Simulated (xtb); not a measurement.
## CH₅SSi: energy and gradient calculation

System: CH₅SSi, multiplicity 2, SMILES [CH2]S[SiH3].
Method: GFN2-xTB (xtb 6.7.1).

The geometry comes from this level: GFN2-xTB.

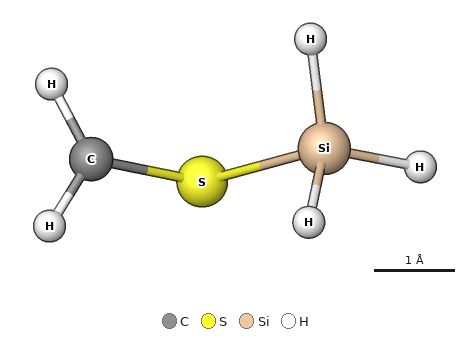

*The structure as given in the input (ball-and-stick view, seen at a tilt).*

Bond lengths as drawn: C–H 1.07 Å, C–S 1.71 Å, H–Si 1.45 to 1.46 Å and S–Si 2.17 Å.

Input (coord):
```
$coord
     -1.398189462349      1.440613813847     -2.379580930651  c
     -1.442805896152     -1.570834841095     -1.200788671371  s
      1.152676244238     -1.146988168603      1.943091990385  si
     -0.220890086708      1.843994752410     -3.979612040372  h
     -2.934650185238      2.683902425761     -1.920528660457  h
      0.099097237975      0.770271265659      3.616406679219  h
      1.166395655903     -3.674837010992      3.006837723198  h
      3.578385389591     -0.346122236986      0.914155012788  h
$end
```

Command:
```bash
xtb coord --gfn2 --json --uhf 1 --grad --parallel 1 > coord.out
```

The program's output:
```
* xtb version 6.7.1
   ID    Z sym.   atoms
    1    6 c      1
    2   16 s      2
    3   14 si     3
    4    1 h      4-8

           -------------------------------------------------
          |                Calculation Setup                |
           -------------------------------------------------

          program call               : xtb coord --gfn2 --json --uhf 1 --grad --parallel 1
          coordinate file            : coord
          omp threads                :                     1

           -------------------------------------------------
          |                 G F N 2 - x T B                 |
           -------------------------------------------------

      * Hamiltonian:
        H0-scaling (s, p, d)           1.850000    2.230000    2.230000
        zeta-weighting                 0.500000
      * Dispersion:
        s8                             2.700000
        a1                             0.520000
        a2                             5.000000
        s9                             5.000000
      * Repulsion:
        kExp                           1.500000    1.000000
        rExp                           1.000000
      * Coulomb:
        alpha                          2.000000
        third order                    shell-resolved
        anisotropic                    true
        a3                             3.000000
        a5                             4.000000
        cn-shift                       1.200000
        cn-exp                         4.000000
        max-rad                        5.000000

          ...................................................
          :                      SETUP                      :
          :.................................................:
          :  # basis functions                  29          :
          :  # atomic orbitals                  27          :
          :  # shells                           13          :
          :  # electrons                        19          :
          :  max. iterations                   250          :
          :  Hamiltonian                  GFN2-xTB          :
          :  restarted?                      false          :
          :  GBSA solvation                  false          :
          :  PC potential                    false          :
          :  electronic temp.          300.0000000     K    :
          :  accuracy                    1.0000000          :
          :  -> integral cutoff          0.2500000E+02      :
          :  -> integral neglect         0.1000000E-07      :
          :  -> SCF convergence          0.1000000E-05 Eh   :
          :  -> wf. convergence          0.1000000E-03 e    :
          :  Broyden damping             0.4000000          :
          :  net charge                          0          :
          :  unpaired electrons                  1          :
          ...................................................

 iter      E             dE          RMSdq      gap      omega  full diag
   1     -9.5895997 -0.958960E+01  0.823E+00    3.49       0.0  T
   2     -9.6870012 -0.974016E-01  0.274E+00    2.69       1.0  T
   3     -9.6891305 -0.212933E-02  0.267E+00    3.31       1.0  T
   4     -9.6914077 -0.227719E-02  0.103E+00    2.98       1.0  T
   5     -9.6909731  0.434584E-03  0.997E-01    3.30       1.0  T
   6     -9.6918664 -0.893300E-03  0.307E-01    3.14       1.0  T
   7     -9.6920192 -0.152737E-03  0.859E-02    3.10       1.0  T
   8     -9.6920239 -0.470690E-05  0.324E-02    3.09       1.1  T
   9     -9.6920245 -0.627061E-06  0.212E-02    3.09       1.7  T
  10     -9.6920246 -0.633551E-07  0.705E-03    3.08       5.0  T
  11     -9.6920247 -0.123622E-06  0.920E-04    3.09      38.4  T
  12     -9.6920247  0.629651E-09  0.741E-04    3.09      47.7  T

   *** convergence criteria satisfied after 12 iterations ***

         #    Occupation            Energy/Eh            Energy/eV
      -------------------------------------------------------------
         1        2.0000           -0.7512761             -20.4433
       ...           ...                  ...                  ...
         4        2.0000           -0.4918714             -13.3845
         5        2.0000           -0.4726738             -12.8621
         6        2.0000           -0.4549028             -12.3785
         7        2.0000           -0.4501929             -12.2504
         8        2.0000           -0.4353757             -11.8472
         9        2.0000           -0.3676150             -10.0033
        10        1.0000           -0.3269342              -8.8963 (HOMO)
        11                         -0.2135269              -5.8104 (LUMO)
        12                         -0.1996161              -5.4318
        13                         -0.1981372              -5.3916
        14                         -0.1634514              -4.4477
        15                         -0.0916561              -2.4941
       ...                                ...                  ...
        27                          0.6753421              18.3770
      -------------------------------------------------------------
                  HL-Gap            0.1134073 Eh            3.0860 eV
             Fermi-level           -0.3087525 Eh           -8.4016 eV

 SCC (total)                   0 d,  0 h,  0 min,  0.010 sec
 SCC setup                      ...        0 min,  0.000 sec (  1.319%)
 Dispersion                     ...        0 min,  0.000 sec (  0.728%)
 classical contributions        ...        0 min,  0.000 sec (  0.222%)
 integral evaluation            ...        0 min,  0.002 sec ( 15.144%)
 iterations                     ...        0 min,  0.005 sec ( 51.460%)
 molecular gradient             ...        0 min,  0.003 sec ( 29.092%)
 printout                       ...        0 min,  0.000 sec (  1.873%)

         :::::::::::::::::::::::::::::::::::::::::::::::::::::
         ::                     SUMMARY                     ::
         :::::::::::::::::::::::::::::::::::::::::::::::::::::
         :: total energy              -9.602100634111 Eh    ::
         :: gradient norm              0.000925613857 Eh/a0 ::
         :: HOMO-LUMO gap              3.085968794660 eV    ::
         ::.................................................::
         :: SCC energy                -9.692023187988 Eh    ::
         :: -> isotropic ES            0.019233213079 Eh    ::
         :: -> anisotropic ES          0.001145426056 Eh    ::
         :: -> anisotropic XC          0.004194265344 Eh    ::
         :: -> dispersion             -0.004556455653 Eh    ::
         :: repulsion energy           0.089922553878 Eh    ::
         :: add. restraining           0.000000000000 Eh    ::
         :: total charge              -0.000000000000 e     ::
         :::::::::::::::::::::::::::::::::::::::::::::::::::::

           -------------------------------------------------
          |                Property Printout                |
           -------------------------------------------------

    * Orbital Energies and Occupations

         #    Occupation            Energy/Eh            Energy/eV
      -------------------------------------------------------------
         1        2.0000           -0.7512761             -20.4433
         2        2.0000           -0.6821106             -18.5612
         3        2.0000           -0.5738717             -15.6158
         4        2.0000           -0.4918714             -13.3845
         5        2.0000           -0.4726738             -12.8621
         6        2.0000           -0.4549028             -12.3785
         7        2.0000           -0.4501929             -12.2504
         8        2.0000           -0.4353757             -11.8472
         9        2.0000           -0.3676150             -10.0033
        10        1.0000           -0.3269342              -8.8963 (HOMO)
        11                         -0.2135269              -5.8104 (LUMO)
        12                         -0.1996161              -5.4318
        13                         -0.1981372              -5.3916
        14                         -0.1634514              -4.4477
        15                         -0.0916561              -2.4941
        16                         -0.0657401              -1.7889
        17                         -0.0494778              -1.3464
        18                          0.0133919               0.3644
        19                          0.0433939               1.1808
        20                          0.0676907               1.8420
        21                          0.1838681               5.0033
       ...                                ...                  ...
        27                          0.6753421              18.3770
      -------------------------------------------------------------
                  HL-Gap            0.1134073 Eh            3.0860 eV
             Fermi-level           -0.3087525 Eh           -8.4016 eV

     #   Z          covCN         q      C6AA      α(0)
     1   6 c        2.831    -0.060    29.485     8.898
     2  16 s        1.848    -0.310   154.528    20.923
     3  14 si       3.637     0.485    98.009    18.988
     4   1 h        0.926     0.038     2.475     2.460
     5   1 h        0.926     0.038     2.475     2.460
     6   1 h        0.920    -0.064     4.447     3.298
     7   1 h        0.921    -0.063     4.425     3.290
     8   1 h        0.920    -0.064     4.445     3.297

 Mol. C6AA /au·bohr⁶  :       1376.363303
 Mol. C8AA /au·bohr⁸  :      53825.529987
 Mol. α(0) /au        :         63.614291

Wiberg/Mayer (AO) data.
largest (>0.10) Wiberg bond orders for each atom

 ---------------------------------------------------------------------------
     #   Z sym  total        # sym  WBO       # sym  WBO       # sym  WBO
 ---------------------------------------------------------------------------
     1   6 c    3.395 --     2 s    1.295     4 h    0.982     5 h    0.982
                             3 si   0.118
     2  16 s    2.254 --     1 c    1.295     3 si   0.849
     3  14 si   3.653 --     7 h    0.893     6 h    0.893     8 h    0.893
                             2 s    0.849     1 c    0.118
     4   1 h    0.999 --     1 c    0.982
     5   1 h    0.999 --     1 c    0.982
     6   1 h    0.996 --     3 si   0.893
     7   1 h    0.996 --     3 si   0.893
     8   1 h    0.996 --     3 si   0.893
 ---------------------------------------------------------------------------

Topologies differ in total number of bonds
Writing topology from bond orders to xtbtopo.mol

molecular dipole:
                 x           y           z       tot (Debye)
 q only:        0.663       0.221       0.756
   full:        0.642       0.489       0.614       2.577
molecular quadrupole (traceless):
                xx          xy          yy          xz          yz          zz
 q only:       -0.484      -1.792      -0.564       0.216      -2.095       1.047
  q+dip:       -0.233      -2.890      -0.538      -1.918      -2.598       0.771
   full:       -0.549      -2.784      -0.956      -0.135      -2.987       1.505

           -------------------------------------------------
          | TOTAL ENERGY               -9.602100634111 Eh   |
          | GRADIENT NORM               0.000925613857 Eh/α |
          | HOMO-LUMO GAP               3.085968794660 eV   |
           -------------------------------------------------

------------------------------------------------------------------------
------------------------------------------------------------------------
 total:
 *  cpu-time:     0 d,  0 h,  0 min,  0.027 sec
 * ratio c/w:     0.995 speedup
 SCF:
 *  cpu-time:     0 d,  0 h,  0 min,  0.010 sec
 * ratio c/w:     0.999 speedup
```

Standard error:
```
normal termination of xtb
```

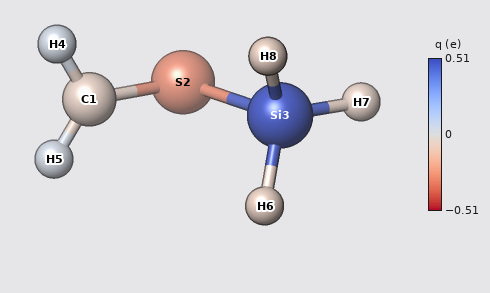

*Mulliken charges, as the colour of each atom (ball-and-stick view, seen at a tilt; atoms are numbered from 1 in the order of the input).*

By element: C −0.06, S −0.31, Si +0.49 and H −0.06 to +0.04 e.

Summary:

| quantity | value |
| --- | --- |
| outcome | converged |
| electrons treated | 19 |
| total energy | −9.602101 hartree |
| dispersion energy | −0.004556 hartree |
| basis functions | 29 |
| largest force | 0.037 eV/Å |
| dipole moment | 2.58 D |
| hardware | 1 thread of Intel Xeon @ 2.50GHz (Skylake/Cascade Lake), 160 GiB of memory available, shared host |
| peak memory | 0.07 GiB |
